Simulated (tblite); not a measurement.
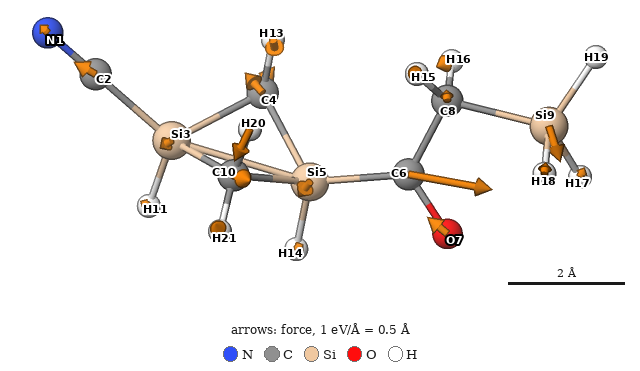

Starting geometry of C5H11NOSi3 with the computed forces as orange arrows. A ball-and-stick model, seen at a tilt.

Level of theory: GFN2-xTB geometry optimisation, gas phase (tblite 0.8.0). 

**What follows when this structure is relaxed?**

It isn't relaxed: the largest force vector, on a C atom, is 3.07 eV/Å. The final displacements have little in common with the starting forces (cosine between the two patterns 0.02). After 213 geometry steps the energy has fallen by 96.8 kJ/mol. The largest move after the best rigid fit is that of the N atom, 3.50 Å. By element the largest moves are N 3.50 Å, C 2.33 Å, H 1.98 Å, Si 0.81 Å, O 0.51 Å. Some distances before and after: Si–Si 2.497 → 2.760 Å, C–Si 1.811 → 1.917 Å, O–Si 2.711 → 2.788 Å, C–Si 1.810 → 1.868 Å. Bond angles that change, for instance: H–C–H 117.8° → 106.5°, C–Si–H 109.4° → 120.0°, C–Si–H 116.3° → 107.0°. Among other motions, torsion angles change about C–Si by about 55°, C–Si by about 50°, C–Si by about 50°. The run took 2.8 s on 1 thread of Arm Neoverse V1, with other jobs on the host.
